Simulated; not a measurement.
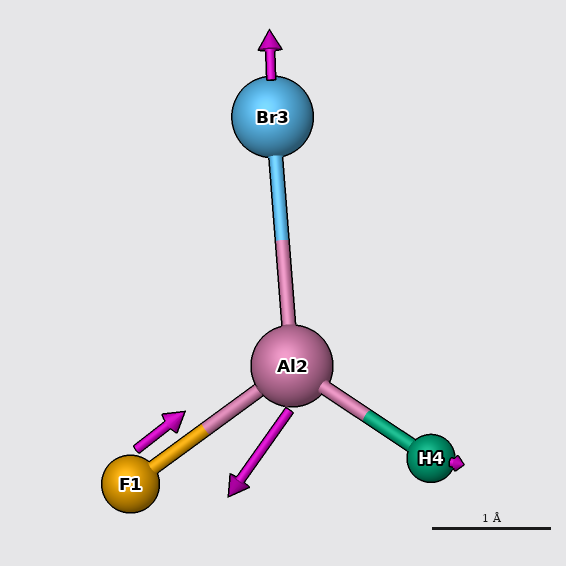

Arrows show the forces on the atoms, 0.3 Å of arrow for 1 eV/Å; forces under a tenth of the largest aren't drawn. Level of theory: PBE-D4/def2-TZVPP.

> On which atom is the force largest, and how large is it?

On Al2: 3.07 eV/Å.

> Which bond do the forces act along most?

F1–Al2, now 1.752 Å: the forces pull its atoms together, so a first step downhill shortens it.

List the force components in the frame of the picture (x right, y up, z towards the viewer), in eV/Å.

```tsv
atom	Fx	Fy	Fz
F1	1.41	1.10	0.45
Al2	−1.76	−2.49	−0.40
Br3	−0.05	1.46	−0.24
H4	0.40	−0.08	0.19
```

Cost: the PBE-D4/def2-TZVPP run behind this (4 atoms in its input) needed 1.2 s on 2 threads (processor not recorded). The program was a development build.
